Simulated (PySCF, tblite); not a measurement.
# C₄H₃PS: protonation, NMR shifts, part 2 of 4

tblite 0.8.0 and PySCF 2.14.0. Atoms count from 0.

### Step 8. Relaxing the molecule at PBE0-D3(BJ)/def2-SVP

This step treats C4H4PS+, `C#C[P+](=S)C=C`.

What the job is given:

```
{"job": {"xc": "PBE0", "basis": "def2-SVP", "d3": "d3bj", "grid": 1, "kind": "geom"}, "charge": 1, "multiplicity": 1}
C      2.745960    -0.745909    -0.219694
C      1.663425    -0.234006    -0.367241
P      0.129692     0.538981    -0.637249
S     -0.179336     1.757031    -2.083575
C     -2.288298     0.466442     0.631337
C     -1.038079     0.010530     0.620072
H      3.688395    -1.202232    -0.078577
H     -2.994163     0.152508     1.384356
H     -0.659869    -0.691212     1.353267
H     -2.657203     1.166799    -0.104596
```

Standard output:

```text
step   0  E = -893.20105841  max force = 0.037049
step   1  E = -893.20320127  max force = 0.007172
step   2  E = -893.20388629  max force = 0.006045
step   3  E = -893.20458892  max force = 0.002726
step   4  E = -893.20463896  max force = 0.001516
step   5  E = -893.20471881  max force = 0.000978
step   6  E = -893.20473905  max force = 0.000993
step   7  E = -893.20476194  max force = 0.000486
step   8  E = -893.20476639  max force = 0.000206
optimisation converged
```

Run time: 62 s. Hardware: 1 thread of Intel Xeon at 2.70GHz, shared host; peak memory 0.52 GiB.

The steps of the relaxation:

```
step  energy from step 0 (eV)  largest force component (eV/Å)
   0                   0.0000                          1.9051
   1                  -0.0583                          0.3688
   2                  -0.0770                          0.3108
   3                  -0.0961                          0.1402
   4                  -0.0974                          0.0780
   5                  -0.0996                          0.0503
   6                  -0.1002                          0.0511
   7                  -0.1008                          0.0250
   8                  -0.1009                          0.0106
```

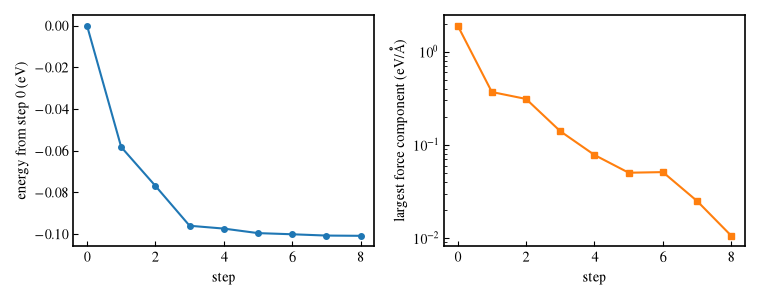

Energy and largest force along the relaxation.

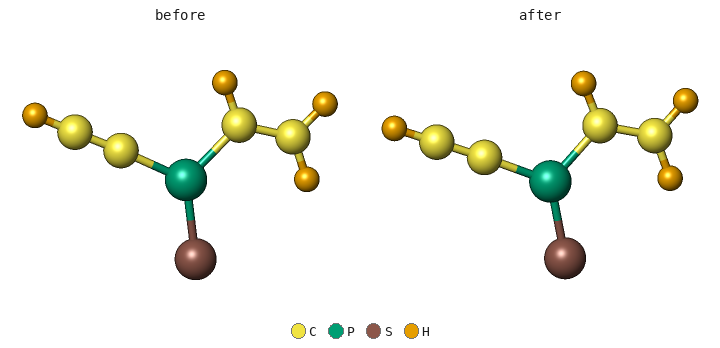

Before and after, at one scale.

Distances of close pairs at the start and the end, largest changes first:

```
 bond  before (Å)  after (Å)  change (Å)
P2–C5       1.795      1.754      -0.042
C1–P2       1.739      1.705      -0.034
P2–S3       1.916      1.883      -0.033
C0–H6       1.057      1.082      +0.026
C4–H7       1.079      1.095      +0.016
C4–C5       1.331      1.346      +0.015
C4–H9       1.081      1.096      +0.015
C5–H8       1.083      1.096      +0.013
```

The next job starts from the end point, and lists it.

```
                         at the end point                value
  point group (found at 0.08 Å tolerance)                   Cs
rotational constants (GHz, main isotopes)  3.041, 2.001, 1.207
```

### Step 9. Single point (C₄H₄PS+, C#C[P+](=S)C=C, multiplicity 1): PBE0-D3(BJ)/def2-TZVP

Geometry: PBE0-D3(BJ)/def2-SVP.

What the job is given:

```
{"job": {"kind": "sp", "xc": "PBE0", "basis": "def2-TZVP", "d3": "d3bj", "grid": 2}, "charge": 1, "multiplicity": 1}
C      2.749800    -0.642790    -0.362374
C      1.631665    -0.166319    -0.442793
P      0.085863     0.533195    -0.607673
S     -0.341311     1.740618    -1.988376
C     -2.271353     0.407055     0.701682
C     -0.997511    -0.025189     0.653645
H      3.742752    -1.067207    -0.289134
H     -2.944753     0.056373     1.490404
H     -0.570064    -0.730086     1.375759
H     -2.674759     1.112889    -0.032883
```

Standard output:

```text
coarse grid: 10072 points
cycle   1  E = -893.5846870532  dE =  1.194e+00  |g| = 4.751e-01  |ddm| = 3.415e+00
cycle   2  E = -893.4617794102  dE =  1.229e-01  |g| = 8.105e-01  |ddm| = 1.184e+00
cycle   3  E = -893.6338321332  dE = -1.721e-01  |g| = 2.003e-01  |ddm| = 8.129e-01
cycle   4  E = -893.6434194752  dE = -9.587e-03  |g| = 7.056e-02  |ddm| = 1.791e-01
cycle   5  E = -893.6444113144  dE = -9.918e-04  |g| = 3.090e-02  |ddm| = 5.093e-02
cycle   6  E = -893.6446617469  dE = -2.504e-04  |g| = 8.525e-03  |ddm| = 3.023e-02
cycle   7  E = -893.6446861675  dE = -2.442e-05  |g| = 1.388e-03  |ddm| = 8.240e-03
cycle   8  E = -893.6446866553  dE = -4.878e-07  |g| = 4.454e-04  |ddm| = 1.515e-03
final grid: 89992 points
cycle   9  E = -893.6376547872  dE = -2.612e-05  |g| = 8.889e-03  |ddm| = 7.963e-02
cycle  10  E = -893.6376091287  dE =  4.566e-05  |g| = 1.426e-02  |ddm| = 1.980e-02
cycle  11  E = -893.6376724744  dE = -6.335e-05  |g| = 2.777e-03  |ddm| = 1.499e-02
cycle  12  E = -893.6376747886  dE = -2.314e-06  |g| = 5.324e-04  |ddm| = 2.721e-03
cycle  13  E = -893.6376748567  dE = -6.811e-08  |g| = 1.990e-04  |ddm| = 4.722e-04
cycle  14  E = -893.6376748659  dE = -9.211e-09  |g| = 7.624e-05  |ddm| = 1.671e-04
converged SCF energy = -893.6376748659
```

It took 19 s on 1 thread of Intel Xeon at 2.70GHz, shared host; peak memory 0.69 GiB.

### Step 10. Relaxing the molecule with GFN2-xTB

This step treats C4H4PS+ (triplet).

What the job is given:

```
{"job": {"kind": "relax", "xc": "GFN2-xTB", "basis": "xTB"}, "charge": 1, "multiplicity": 3}
C      2.766000    -0.648900    -0.367700
C      1.620900    -0.157700    -0.465800
P      0.103300     0.525600    -0.604500
S     -0.343800     1.755200    -2.009000
C     -2.274600     0.403200     0.713000
C     -1.008500    -0.026900     0.644900
H      3.743200    -1.061400    -0.300100
H     -2.933300     0.065400     1.495400
H     -0.561100    -0.736900     1.374500
H     -2.684100     1.110200    -0.027600
```

Standard output:

```text
step      E/eV     max force
  0    -427.99112    4.981
  1    -427.85898   11.071
  2    -428.23611    1.103
  3    -428.24751    0.366
  4    -428.25440    0.424
  5    -428.25945    0.470
  6    -428.26439    0.254
  7    -428.26628    0.155
  8    -428.26780    0.138
  9    -428.27019    0.265
 10    -428.27505    0.367
 11    -428.28804    0.577
 12    -428.27292    1.041
 13    -428.31379    0.779
 14    -428.33234    0.805
 15    -428.37659    0.912
 16    -428.42049    0.563
 17    -428.44289    0.557
 18    -428.47798    0.613
 19    -428.49862    0.471
 20    -428.52808    0.482
 21    -428.54748    0.517
 22    -428.56351    0.428
 23    -428.57341    0.283
 24    -428.58428    0.350
 25    -428.60313    0.527
 26    -428.63312    0.590
 27    -428.64896    0.359
 28    -428.65568    0.251
 29    -428.66008    0.178
 30    -428.66326    0.194
 31    -428.66594    0.234
 32    -428.66852    0.252
 33    -428.67019    0.150
 34    -428.67077    0.073
 35    -428.67115    0.065
 36    -428.67137    0.084
 37    -428.67153    0.063
 38    -428.67167    0.030
 39    -428.67181    0.031
 40    -428.67194    0.047
 41    -428.67207    0.045
 42    -428.67219    0.031
 43    -428.67231    0.037
 44    -428.67245    0.041
 45    -428.67258    0.042
 46    -428.67270    0.034
 47    -428.67280    0.028
 48    -428.67291    0.033
 49    -428.67301    0.029
 50    -428.67308    0.023
 51    -428.67313    0.020
 52    -428.67321    0.037
 53    -428.67333    0.055
 54    -428.67353    0.064
 55    -428.67374    0.051
 56    -428.67386    0.025
 57    -428.67391    0.015
 58    -428.67393    0.017
 59    -428.67395    0.018
 60    -428.67396    0.015
 61    -428.67397    0.009
```

Step by step: (not every step is listed) (the energy doesn't fall at every step)

```
step  energy from step 0 (eV)  largest force (eV/Å)
   0                   0.0000                4.9811
   1                   0.1321               11.0711
   2                  -0.2450                1.1027
   3                  -0.2564                0.3657
   4                  -0.2633                0.4237
   5                  -0.2683                0.4699
   6                  -0.2733                0.2539
   7                  -0.2752                0.1549
   8                  -0.2767                0.1377
  12                  -0.2818                1.0406
  16                  -0.4294                0.5625
  20                  -0.5370                0.4825
  24                  -0.5932                0.3497
  28                  -0.6646                0.2508
  32                  -0.6774                0.2517
  36                  -0.6803                0.0837
  40                  -0.6808                0.0471
  44                  -0.6813                0.0414
  48                  -0.6818                0.0330
  52                  -0.6821                0.0367
  56                  -0.6827                0.0255
  57                  -0.6828                0.0148
  58                  -0.6828                0.0166
  59                  -0.6828                0.0180
  60                  -0.6828                0.0149
  61                  -0.6828                0.0086
```

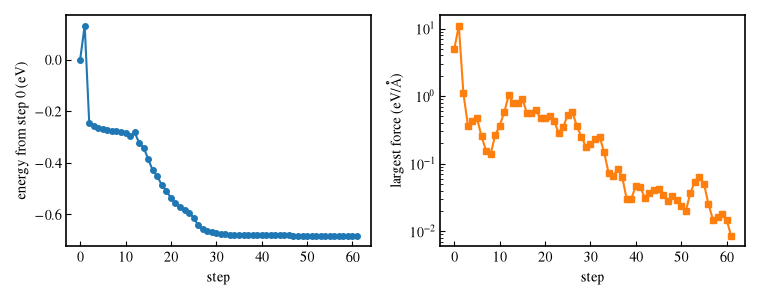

Energy and largest force along the relaxation.

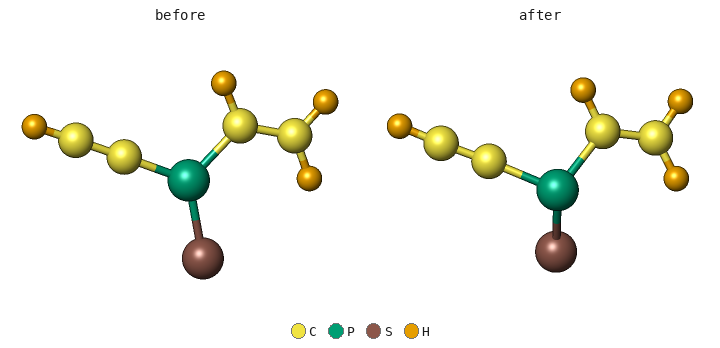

Before and after, at one scale.

Distances of close pairs at the start and the end, largest changes first:

```
 bond  before (Å)  after (Å)  change (Å)
P2–S3       1.919      2.042      +0.122
C1–P2       1.670      1.747      +0.077
P2–C5       1.761      1.823      +0.062
C0–C1       1.250      1.206      -0.044
C5–H8       1.112      1.084      -0.028
C4–H9       1.103      1.079      -0.024
C4–C5       1.339      1.325      -0.014
C0–H6       1.063      1.056      -0.007
```

The next job starts from the end point, and lists it.

### Step 11. Infrared spectrum with GFN2-xTB

What the job is given:

```
{"job": {"kind": "ir", "xc": "GFN2-xTB", "basis": "xTB"}, "charge": 1, "multiplicity": 3}
C      2.678696    -0.641858    -0.387605
C      1.662979     0.006915    -0.345785
P      0.279696     1.068936    -0.237790
S     -0.333517     1.327845    -2.168192
C     -2.257478     0.376281     0.690027
C     -0.964474     0.089819     0.665960
H      3.538153    -1.254526    -0.425276
H     -2.944855    -0.231731     1.260324
H     -0.530126    -0.716653     1.244921
H     -2.700980     1.202820     0.156617
```

Standard output:

```text
mode    cm-1     km/mol
  1      62.2      0.51
  2      97.7      0.24
  3     108.1      1.16
  4     137.6      1.34
  5     293.1      2.49
  6     299.2      1.15
  7     349.9      5.64
  8     460.1      4.14
  9     553.1      4.51
 10     639.6      3.66
 11     665.9     31.69
 12     686.8     24.17
 13     707.8      7.47
 14     838.7      3.10
 15     955.2     21.77
 16     964.3     38.10
 17    1168.4     18.64
 18    1348.5     53.31
 19    1562.8      1.70
 20    2139.9    159.02
 21    3026.0     20.95
 22    3071.6     76.37
 23    3101.6      1.18
 24    3312.8    131.11
ZPE 158.810  H(298)-E 182.556  G(298)-E 70.036 kJ/mol  S 377.40 J/(mol K)
```

Which atoms move in the most intense modes:

```
cm⁻¹  km/mol                               atoms
 666    31.7                    H6 81 %, C0 15 %
 687    24.2                    H6 77 %, C0 14 %
 955    21.8  H9 31 %, H7 29 %, H8 17 %, C4 16 %
 964    38.1  H9 45 %, H7 20 %, H8 17 %, C4 15 %
1348    53.3                    H9 48 %, H7 43 %
2140   159.0                    C1 56 %, C0 35 %
3072    76.4                    H7 76 %, H9 18 %
3313   131.1                    H6 86 %, C0 13 %
```

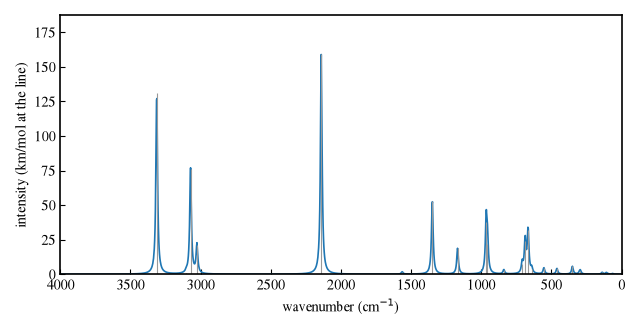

The infrared spectrum from these modes, unscaled. Lines are broadened to a width of 14 cm⁻¹ (Lorentzian).

### Step 12. Optimising the geometry at PBE0-D3(BJ)/def2-SVP

This step treats C₄H₄PS+ (triplet).

The job, as its differences from that of step 11:

```diff
@@ -1,2 +1,2 @@
-{"job": {"kind": "ir", "xc": "GFN2-xTB", "basis": "xTB"}, "charge": 1, "multiplicity": 3}
+{"job": {"xc": "PBE0", "basis": "def2-SVP", "d3": "d3bj", "grid": 1, "kind": "geom"}, "charge": 1, "multiplicity": 3}
 C      2.678696    -0.641858    -0.387605
```

Standard output:

```text
step   0  E = -893.14483184  max force = 0.027851
step   1  E = -893.14979590  max force = 0.005482
step   2  E = -893.14996222  max force = 0.008369
step   3  E = -893.15042726  max force = 0.006924
step   4  E = -893.15131351  max force = 0.001608
step   5  E = -893.15092030  max force = 0.007004
step   6  E = -893.15163794  max force = 0.001350
step   7  E = -893.15165838  max force = 0.001560
step   8  E = -893.15172291  max force = 0.000618
step   9  E = -893.15173596  max force = 0.000716
step  10  E = -893.15174395  max force = 0.000712
step  11  E = -893.15174943  max force = 0.000392
optimisation converged
```

Wall time 2.6 min (1 thread of Intel Xeon at 2.70GHz, shared host); peak memory 0.54 GiB.

Along the way: (the energy doesn't fall at every step)

```
step  energy from step 0 (eV)  largest force component (eV/Å)
   0                   0.0000                          1.4322
   1                  -0.1351                          0.2819
   2                  -0.1396                          0.4304
   3                  -0.1523                          0.3560
   4                  -0.1764                          0.0827
   5                  -0.1657                          0.3602
   6                  -0.1852                          0.0694
   7                  -0.1858                          0.0802
   8                  -0.1875                          0.0318
   9                  -0.1879                          0.0368
  10                  -0.1881                          0.0366
  11                  -0.1882                          0.0202
```

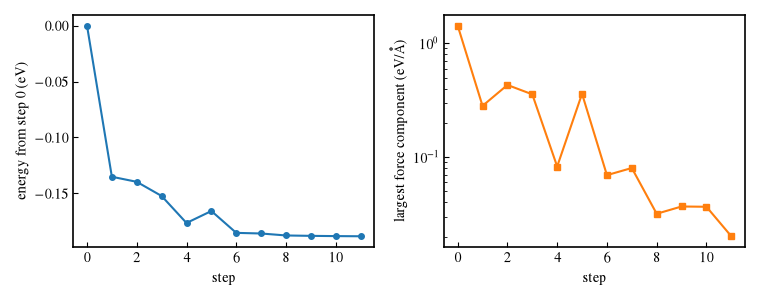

Energy and force, step by step.

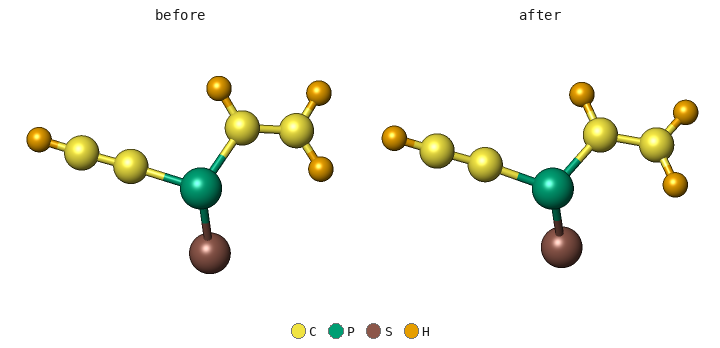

The geometry before (left) and after (right).

Close pairs (by a distance rule), those that changed most:

```
 bond  before (Å)  after (Å)  change (Å)
P2–C5       1.823      1.783      -0.040
C1–P2       1.747      1.710      -0.037
C0–H6       1.056      1.082      +0.025
C4–C5       1.325      1.350      +0.025
C4–H9       1.079      1.095      +0.016
C4–H7       1.080      1.095      +0.014
C5–H8       1.084      1.097      +0.013
C0–C1       1.206      1.219      +0.013
```

The next job starts from the end point, and lists it.

```
                         at the end point                value
  point group (found at 0.08 Å tolerance)                   C1
rotational constants (GHz, main isotopes)  3.261, 1.844, 1.242
                                     ⟨S²⟩                2.016
```

### Step 13. Single point (C₄H₄PS+ (triplet)): PBE0-D3(BJ)/def2-TZVP

Geometry: PBE0-D3(BJ)/def2-SVP.

What the job is given:

```
{"job": {"kind": "sp", "xc": "PBE0", "basis": "def2-TZVP", "d3": "d3bj", "grid": 2}, "charge": 1, "multiplicity": 3}
C      2.873508    -0.507865    -0.010706
C      1.748669    -0.068127    -0.177675
P      0.262812     0.756874    -0.366164
S     -0.426709     0.812783    -2.289954
C     -2.284576     0.577629     0.580866
C     -1.092456    -0.045213     0.469447
H      3.861983    -0.922028     0.134353
H     -3.125078     0.069951     1.065366
H     -0.908853    -1.051161     0.866566
H     -2.462325     1.592185     0.207834
```

Standard output:

```text
coarse grid: 10072 points
cycle   1  E = -893.5397780663  dE =  1.034e+00  |g| = 2.899e-01  |ddm| = 2.320e+00
cycle   2  E = -893.4943530520  dE =  4.543e-02  |g| = 4.030e-01  |ddm| = 6.763e-01
cycle   3  E = -893.5789610820  dE = -8.461e-02  |g| = 1.271e-01  |ddm| = 3.946e-01
cycle   4  E = -893.5861397872  dE = -7.179e-03  |g| = 6.216e-02  |ddm| = 1.017e-01
cycle   5  E = -893.5881685344  dE = -2.029e-03  |g| = 1.409e-02  |ddm| = 5.010e-02
cycle   6  E = -893.5883253198  dE = -1.568e-04  |g| = 7.859e-03  |ddm| = 2.377e-02
cycle   7  E = -893.5883826181  dE = -5.730e-05  |g| = 3.978e-03  |ddm| = 1.034e-02
cycle   8  E = -893.5884028887  dE = -2.027e-05  |g| = 1.924e-03  |ddm| = 8.041e-03
cycle   9  E = -893.5884081333  dE = -5.245e-06  |g| = 8.799e-04  |ddm| = 3.785e-03
final grid: 89992 points
cycle  10  E = -893.5820093654  dE = -2.624e-05  |g| = 6.794e-03  |ddm| = 5.054e-02
cycle  11  E = -893.5819640394  dE =  4.533e-05  |g| = 1.058e-02  |ddm| = 1.555e-02
cycle  12  E = -893.5820336606  dE = -6.962e-05  |g| = 1.632e-03  |ddm| = 1.079e-02
cycle  13  E = -893.5820350794  dE = -1.419e-06  |g| = 7.200e-04  |ddm| = 1.485e-03
cycle  14  E = -893.5820354614  dE = -3.820e-07  |g| = 3.587e-04  |ddm| = 7.606e-04
cycle  15  E = -893.5820356618  dE = -2.004e-07  |g| = 2.196e-04  |ddm| = 5.962e-04
cycle  16  E = -893.5820358696  dE = -2.078e-07  |g| = 1.237e-04  |ddm| = 9.307e-04
cycle  17  E = -893.5820359451  dE = -7.544e-08  |g| = 7.957e-05  |ddm| = 5.959e-04
cycle  18  E = -893.5820359778  dE = -3.271e-08  |g| = 4.722e-05  |ddm| = 4.078e-04
cycle  19  E = -893.5820359906  dE = -1.280e-08  |g| = 3.579e-05  |ddm| = 2.294e-04
cycle  20  E = -893.5820360038  dE = -1.326e-08  |g| = 1.974e-05  |ddm| = 3.704e-04
cycle  21  E = -893.5820360072  dE = -3.379e-09  |g| = 1.280e-05  |ddm| = 1.783e-04
converged SCF energy = -893.5820360072
```

Run time: 47 s. Hardware: 1 thread of Intel Xeon at 2.70GHz, shared host; peak memory 0.76 GiB.

### Step 14. Single point (C4H3PS): PBE0-D3(BJ)/def2-TZVP in benzonitrile

Geometry: PBE0-D3(BJ)/def2-SVP.

What the job is given:

```
{"job": {"kind": "sp", "xc": "PBE0", "basis": "def2-TZVP", "d3": "d3bj", "grid": 2, "solvent": "benzonitrile"}, "charge": 0, "multiplicity": 1}
C      2.486400    -0.280200     0.238967
C      1.347965    -0.001304    -0.077625
P     -0.273500     0.437524    -0.588813
S     -0.371626     1.505515    -2.190174
C     -1.373910     0.385197     0.794977
C     -1.441019    -0.722501     0.058898
H      3.496883    -0.524471     0.516192
H     -1.845711     0.870483     1.652719
H     -1.998643    -1.658095    -0.027587
```

Standard output:

```text
final grid: 84624 points
cycle   1  E = -893.2899013697  dE = -1.805e-03  |g| = 4.682e-02  |ddm| = 2.970e-01
cycle   2  E = -893.2892962386  dE =  6.051e-04  |g| = 6.884e-02  |ddm| = 2.018e-01
cycle   3  E = -893.2905681926  dE = -1.272e-03  |g| = 1.064e-02  |ddm| = 8.107e-02
cycle   4  E = -893.2905910516  dE = -2.286e-05  |g| = 5.047e-03  |ddm| = 1.201e-02
cycle   5  E = -893.2905975228  dE = -6.471e-06  |g| = 1.028e-03  |ddm| = 5.696e-03
cycle   6  E = -893.2905978145  dE = -2.918e-07  |g| = 2.889e-04  |ddm| = 2.813e-03
cycle   7  E = -893.2905978377  dE = -2.315e-08  |g| = 6.031e-05  |ddm| = 6.755e-04
cycle   8  E = -893.2905978387  dE = -1.084e-09  |g| = 1.223e-05  |ddm| = 1.319e-04
converged SCF energy = -893.2905978387
```

Wall time 17 s (1 thread of Intel Xeon at 2.70GHz, shared host); peak memory 0.73 GiB.

### Step 15. Single point (C4H4PS+, C#C[P+](=S)C=C, multiplicity 1): PBE0-D3(BJ)/def2-TZVP in benzonitrile

Geometry: PBE0-D3(BJ)/def2-SVP.

What the job is given:

```
{"job": {"kind": "sp", "xc": "PBE0", "basis": "def2-TZVP", "d3": "d3bj", "grid": 2, "solvent": "benzonitrile"}, "charge": 1, "multiplicity": 1}
C      2.749800    -0.642790    -0.362374
C      1.631665    -0.166319    -0.442793
P      0.085863     0.533195    -0.607673
S     -0.341311     1.740618    -1.988376
C     -2.271353     0.407055     0.701682
C     -0.997511    -0.025189     0.653645
H      3.742752    -1.067207    -0.289134
H     -2.944753     0.056373     1.490404
H     -0.570064    -0.730086     1.375759
H     -2.674759     1.112889    -0.032883
```

Standard output:

```text
final grid: 89992 points
cycle   1  E = -893.7189276371  dE =  1.009e-04  |g| = 6.105e-02  |ddm| = 3.175e-01
cycle   2  E = -893.7156485827  dE =  3.279e-03  |g| = 1.241e-01  |ddm| = 1.648e-01
cycle   3  E = -893.7200217445  dE = -4.373e-03  |g| = 1.100e-02  |ddm| = 9.546e-02
cycle   4  E = -893.7200517146  dE = -2.997e-05  |g| = 2.984e-03  |ddm| = 9.582e-03
cycle   5  E = -893.7200537373  dE = -2.023e-06  |g| = 7.387e-04  |ddm| = 3.044e-03
cycle   6  E = -893.7200538693  dE = -1.320e-07  |g| = 3.545e-04  |ddm| = 1.483e-03
cycle   7  E = -893.7200539057  dE = -3.643e-08  |g| = 7.089e-05  |ddm| = 5.248e-04
cycle   8  E = -893.7200539071  dE = -1.333e-09  |g| = 2.198e-05  |ddm| = 1.132e-04
converged SCF energy = -893.7200539071
```

It took 19 s on 1 thread of Intel Xeon at 2.70GHz, shared host; peak memory 0.73 GiB.

### Step 16. Single point (C₄H₃PS): PBE0-D3(BJ)/def2-TZVP in dimethylsulfoxide

Geometry: PBE0-D3(BJ)/def2-SVP.

What the job is given:

```
{"job": {"kind": "sp", "xc": "PBE0", "basis": "def2-TZVP", "d3": "d3bj", "grid": 2, "solvent": "dimethylsulfoxide"}, "charge": 0, "multiplicity": 1}
C      2.486400    -0.280200     0.238967
C      1.347965    -0.001304    -0.077625
P     -0.273500     0.437524    -0.588813
S     -0.371626     1.505515    -2.190174
C     -1.373910     0.385197     0.794977
C     -1.441019    -0.722501     0.058898
H      3.496883    -0.524471     0.516192
H     -1.845711     0.870483     1.652719
H     -1.998643    -1.658095    -0.027587
```

Standard output:

```text
final grid: 84624 points
cycle   1  E = -893.2902671243  dE = -1.921e-03  |g| = 4.765e-02  |ddm| = 3.042e-01
cycle   2  E = -893.2896553274  dE =  6.118e-04  |g| = 6.971e-02  |ddm| = 2.046e-01
cycle   3  E = -893.2909558887  dE = -1.301e-03  |g| = 1.090e-02  |ddm| = 8.166e-02
cycle   4  E = -893.2909798826  dE = -2.399e-05  |g| = 5.159e-03  |ddm| = 1.226e-02
cycle   5  E = -893.2909866583  dE = -6.776e-06  |g| = 1.068e-03  |ddm| = 5.985e-03
cycle   6  E = -893.2909869748  dE = -3.165e-07  |g| = 2.988e-04  |ddm| = 2.959e-03
cycle   7  E = -893.2909869996  dE = -2.481e-08  |g| = 6.143e-05  |ddm| = 6.964e-04
cycle   8  E = -893.2909870007  dE = -1.121e-09  |g| = 1.272e-05  |ddm| = 1.349e-04
converged SCF energy = -893.2909870007
```

Wall time 18 s (1 thread of Intel Xeon at 2.70GHz, shared host); peak memory 0.73 GiB.

(Continued in part 3 of 4.)
